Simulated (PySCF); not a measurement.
# NMR shielding calculation of C₄H₇BClF₃

System: C₄H₇BClF₃.
Method: GIAO PBE0/pcSseg-1 NMR shielding, non-relativistic, gas phase (PySCF 2.14.0).

The geometry comes from this level: GFN2-xTB, MD frame at 250 fs, 300 K. It belongs to a series of runs on one base structure; here: MD frame at 250 fs, 300 K. Figures and captions count atoms from 1; the log counts them from 0 in places.

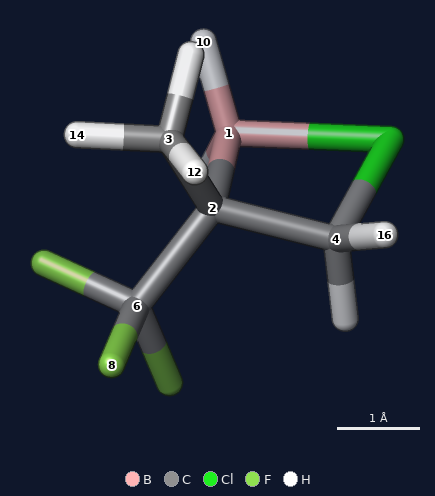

The input geometry (stick view, seen at a tilt; atoms are numbered from 1 in the order of the input). Bond lengths as drawn: B–C 1.70 Å, B–Cl 2.02 Å, B–H 1.12 to 1.16 Å, C–C 1.52 to 1.59 Å, C–Cl 1.77 Å, C–F 1.34 to 1.37 Å and C–H 1.04 to 1.13 Å.

Input file
```
{"job": {"kind": "nmr", "xc": "PBE0", "basis": "pcSseg-1", "pop": false}, "charge": 0, "multiplicity": 1}
B      0.536200     0.323000     1.610400
C     -0.410100    -0.044100     0.247400
C      0.436000    -0.187500    -1.088900
C     -1.232200     1.278100     0.401400
Cl    -0.172900     2.205300     1.477500
C     -1.259400    -1.304300     0.294200
F     -2.197800    -1.285700     1.248600
F     -1.957300    -1.732100    -0.800400
F     -0.377100    -2.258000     0.608600
H      1.686700     0.373000     1.447900
H      0.256500    -0.129500     2.600500
H     -0.121000     0.059000    -1.928000
H      1.354400     0.375900    -0.999000
H      0.827900    -1.235800    -1.251000
H     -2.139700     1.040300     1.002800
H     -1.453200     1.937900    -0.488100
```

The first line tells a small driver script what to run in PySCF; the rest is the geometry in Å.

Hardware: 1 CPU thread, shared host.

Launched with:
```bash
OMP_NUM_THREADS=1 python <driver script> task.json out
```

Log
```
coarse grid: 14656 points
cycle   1  E = -940.2374416503  dE =  1.219e+00  |g| = 8.970e-01  |ddm| = 3.486e+00
cycle   2  E = -940.1173622378  dE =  1.201e-01  |g| = 1.298e+00  |ddm| = 1.278e+00
cycle   3  E = -940.3827055812  dE = -2.653e-01  |g| = 7.653e-02  |ddm| = 7.275e-01
cycle   4  E = -940.3836794791  dE = -9.739e-04  |g| = 4.479e-02  |ddm| = 1.154e-01
cycle   5  E = -940.3841380386  dE = -4.586e-04  |g| = 7.285e-03  |ddm| = 4.567e-02
cycle   6  E = -940.3841487951  dE = -1.076e-05  |g| = 2.407e-03  |ddm| = 8.981e-03
cycle   7  E = -940.3841500358  dE = -1.241e-06  |g| = 5.283e-04  |ddm| = 2.313e-03
final grid: 140208 points
cycle   8  E = -940.4556766900  dE = -6.418e-05  |g| = 7.895e-03  |ddm| = 3.628e-02
cycle   9  E = -940.4556697093  dE =  6.981e-06  |g| = 1.008e-02  |ddm| = 1.436e-02
cycle  10  E = -940.4556900899  dE = -2.038e-05  |g| = 1.193e-03  |ddm| = 7.949e-03
cycle  11  E = -940.4556903143  dE = -2.244e-07  |g| = 2.936e-04  |ddm| = 1.136e-03
cycle  12  E = -940.4556903321  dE = -1.778e-08  |g| = 7.105e-05  |ddm| = 2.707e-04
cycle  13  E = -940.4556903332  dE = -1.113e-09  |g| = 1.941e-05  |ddm| = 8.389e-05
cycle  14  E = -940.4556903333  dE = -7.458e-11  |g| = 5.609e-06  |ddm| = 2.201e-05
```

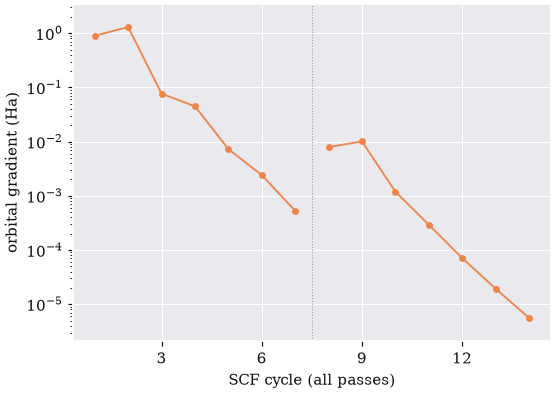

Convergence of the self-consistent field: orbital gradient against the SCF cycle. The dotted line marks the change from a coarse to the final integration grid. The first 7 cycles use a coarse grid, the final grid takes over at cycle 8, and the field converges after 14 cycles in all.

```
converged SCF energy = -940.4556903333

GIAO shielding tensors (ppm)
atom      isotropic    diamagn.    paramagn.     s11        s22        s33       span
  0 B       90.255     187.711     -97.456     68.501     74.874    127.390     58.889
  1 C      142.532     250.476    -107.944    121.834    136.579    169.184     47.350
  2 C      163.217     245.657     -82.440    148.033    150.603    191.015     42.982
  3 C      119.962     248.722    -128.760     77.419    126.917    155.550     78.131
  4 Cl     973.220    1146.838    -173.618    850.646    908.468   1160.547    309.901
  5 C       48.422     241.323    -192.901     31.725     51.957     61.585     29.860
  6 F      262.700     472.448    -209.748    170.778    282.095    335.227    164.449
  7 F      254.295     473.849    -219.554    161.964    246.072    354.849    192.885
  8 F      251.771     474.602    -222.831    172.872    246.110    336.331    163.459
  9 H       27.869      29.607      -1.738     24.103     28.657     30.847      6.744
 10 H       27.794      30.183      -2.388     23.902     29.264     30.217      6.314
 11 H       31.413      31.603      -0.190     27.498     28.742     37.998     10.500
 12 H       29.696      30.313      -0.617     25.211     28.396     35.480     10.269
 13 H       28.916      28.936      -0.019     24.211     28.215     34.322     10.111
 14 H       25.563      28.863      -3.299     20.690     26.678     29.322      8.633
 15 H       26.593      28.062      -1.469     21.083     26.203     32.492     11.410
```

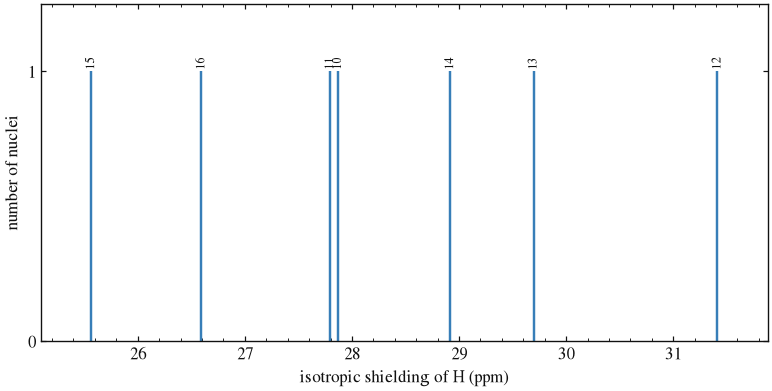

Isotropic shieldings of the hydrogen nuclei in this fixed geometry, labelled by atom number; shielding grows to the right, so chemical shift grows to the left. The least shielded is H15 (25.6 ppm), the most shielded H12 (31.4 ppm).

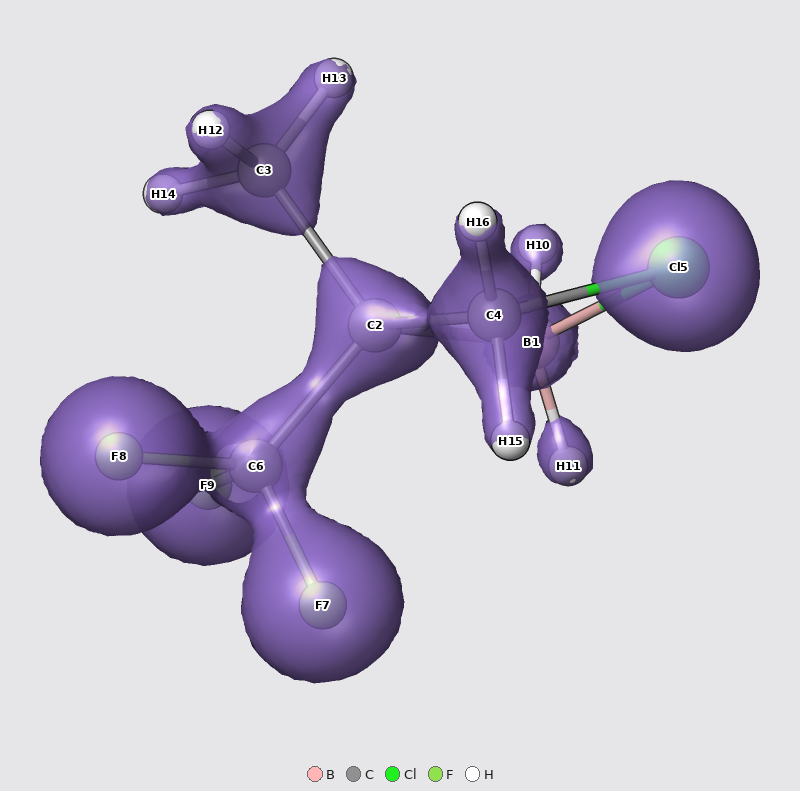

Isosurface of the total electron density at 1.5 e/Å³ (purple), seen at a tilt. At this value the surface falls into six separate pieces. It is pinched off along the C–B (1.70 Å) and C–Cl (1.77 Å) contacts. On the grid the lowest density along these lines, outside the cores, is 1.9 e/Å³ (C–F, 1.34 Å), 1.7 e/Å³ (C–C, 1.52 Å), 0.98 e/Å³ (C–B, 1.70 Å) and 1.3 e/Å³ (C–Cl, 1.77 Å).

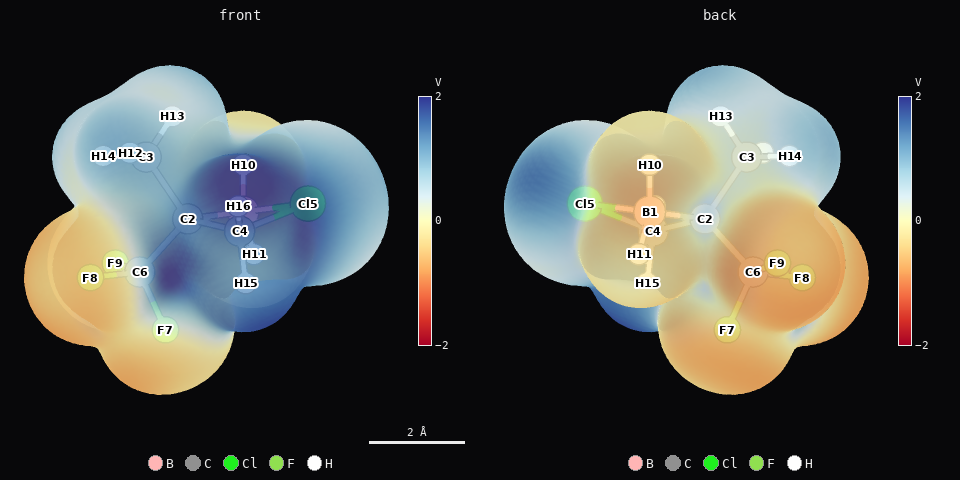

The electrostatic potential painted on the density surface at 0.004 e/bohr³, seen face on and from behind; red is negative and blue positive. A positive charge is drawn to the negative regions and a negative charge to the positive ones. Its dipole moment is 3.56 D.

Results in brief

| quantity | value |
| --- | --- |
| outcome | converged |
| total energy | −940.455690 hartree |
| HOMO | −8.60 eV |
| LUMO | −0.63 eV |
| dipole moment | 3.56 D |
| isotropic shielding, B | 90.3 ppm |
| isotropic shielding, C | 48.4 to 163.2 ppm |
| isotropic shielding, Cl | 973.2 ppm |
| isotropic shielding, F | 251.8 to 262.7 ppm |
| isotropic shielding, H | 25.6 to 31.4 ppm |
| wall time | 32 s |
| peak memory | 0.86 GiB |

Hardware: one thread of AMD EPYC 7B13. The machine was shared with other jobs.
